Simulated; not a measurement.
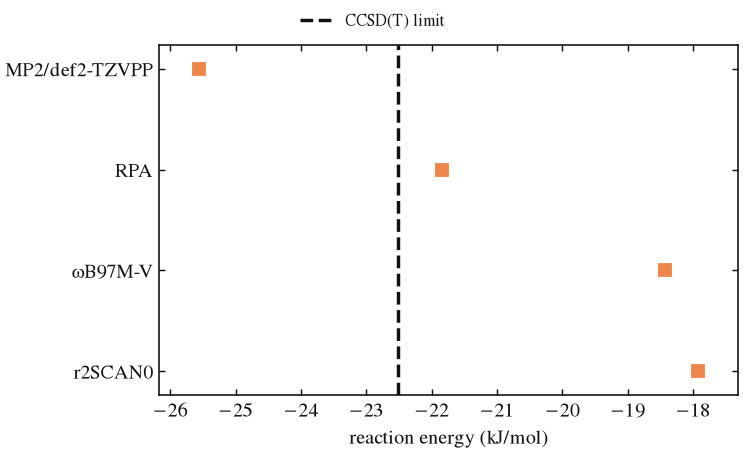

Electronic reaction energy of CH₆FNOSi (C[Si](N)(O)F) + CH₄AlF (F[CH2][AlH2]) → CH₇NOSi (C[SiH](N)O) + CH₃AlF₂ (F[CH2][AlH][F]) (SMILES in brackets) at several levels (functionals in def2-TZVPP unless a basis is named), isolated molecules at PBE0-D4 triple-zeta geometries, minima by their frequencies, no zero-point or thermal terms. The line is frozen-core CCSD(T) at the basis limit (MP2 extrapolated from triple and quadruple zeta, plus CCSD(T) less MP2 in a smaller set). RPA holds a correlation term that converges slowly with the basis, so part of the distance to the limit is basis error. No dispersion term is added to r2SCAN0. The distance of MP2/def2-TZVPP to the limit includes basis error.

What range do the values span, the line included?

Answer. From −25.6 kJ/mol (MP2/def2-TZVPP) to −17.9 kJ/mol (r2SCAN0).

Give the values.

Answer.
| level | kJ/mol | less CCSD(T) limit |
| --- | --- | --- |
| MP2/def2-TZVPP | −25.6 | −3.0 |
| RPA | −21.8 | 0.7 |
| ωB97M-V | −18.4 | 4.1 |
| r2SCAN0 | −17.9 | 4.6 |
| CCSD(T) limit | −22.5 | 0.0 |

Caveats: one conformer of each flexible molecule.
